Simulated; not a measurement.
# BNH₃ (quartet): trial inputs and their diagnosis

2 inputs are run for BNH₃ (quartet) as typed; the log has to tell whether the result can be used and what must change.

The runs use an electronic-structure code, Gaussian basis; the settings change from run to run.

## (1) The geometry

The geometry is a PBE0/def2-TZVP stationary point (not a proven minimum) of the parent state, kept for this charge and spin.

5 atoms, charge 0, spin multiplicity 4.

Atoms are counted from 1 here; the program's logs count them from 0.

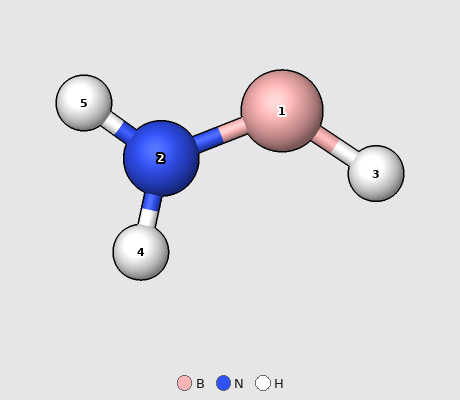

The structure; boron pink, nitrogen blue, hydrogen white; atoms are numbered from 1 in the order of the file.

## (2) Try 1

in.yaml

```yaml
crystal:
  periodic: [false, false, false]
  atoms:
    - {symbol: B, position_ang: [0.000000, -0.179775, 0.786527]}
    - {symbol: N, position_ang: [0.000000, 0.067403, -0.564987]}
    - {symbol: H, position_ang: [0.000000, 0.657847, 1.639246]}
    - {symbol: H, position_ang: [0.000000, 0.995722, -0.965199]}
    - {symbol: H, position_ang: [0.000000, -0.661987, -1.258945]}
basis:
  gaussian: {orbitals: def2-SVP}
magnetization: {spin_polarized: false, initial_magnetization: 3}
hamiltonian: {xc: pbe}
correlation: {method: fic_mrcisd_q, electrons: outside_noble_gas, active_space: {window: {electrons: 5, orbitals: 5}}}
accuracy: high
```

The run is started by

```bash
$ dft run in.yaml --threads 1 --pin off --events-out ev --progress --plain --max-ram 2393MiB
```

Log:

```text
Error: invalid value for `correlation.active_space`: it starts from restricted Hartree–Fock orbitals; set hamiltonian.xc: hf without magnetization.spin_polarized
```

Wall time 0.03 s (1 thread of Arm Neoverse V1, shared host).

**Diagnosis.** The run was refused. An active space is asked on a functional's orbitals. Cure: start from Hartree-Fock.

## (3) Try 2

in.yaml

```yaml
crystal:
  periodic: [false, false, false]
  atoms:
    - {symbol: B, position_ang: [0.000000, -0.179775, 0.786527]}
    - {symbol: N, position_ang: [0.000000, 0.067403, -0.564987]}
    - {symbol: H, position_ang: [0.000000, 0.657847, 1.639246]}
    - {symbol: H, position_ang: [0.000000, 0.995722, -0.965199]}
    - {symbol: H, position_ang: [0.000000, -0.661987, -1.258945]}
basis:
  gaussian: {orbitals: cc-pVDZ}
magnetization: {spin_polarized: false, initial_magnetization: 4}
correlation: {method: ccsd_t, electrons: all}
output: {forces: true}
```

Launched as before.

Log:

```text
Error: a molecule whose nuclei and cores have a total charge of 15 cannot have a net charge of 0 together with 4 unpaired electrons
```

It took 0.03 s on 1 thread of Arm Neoverse V1, shared host.

Diagnosis: The run was refused. The number of unpaired electrons doesn't fit the electron count. Cure: make charge and initial_magnetization agree.

## (4) Summary

```csv
try,level,ended,cause,time
1,"MRCISD+Q(5,5)/def2-SVP",refused,an active space is asked on a functional's orbitals,0.03 s
2,CCSD(T) on ROHF/cc-pVDZ,refused,the number of unpaired electrons doesn't fit the electron count,0.03 s
```

2 refused.
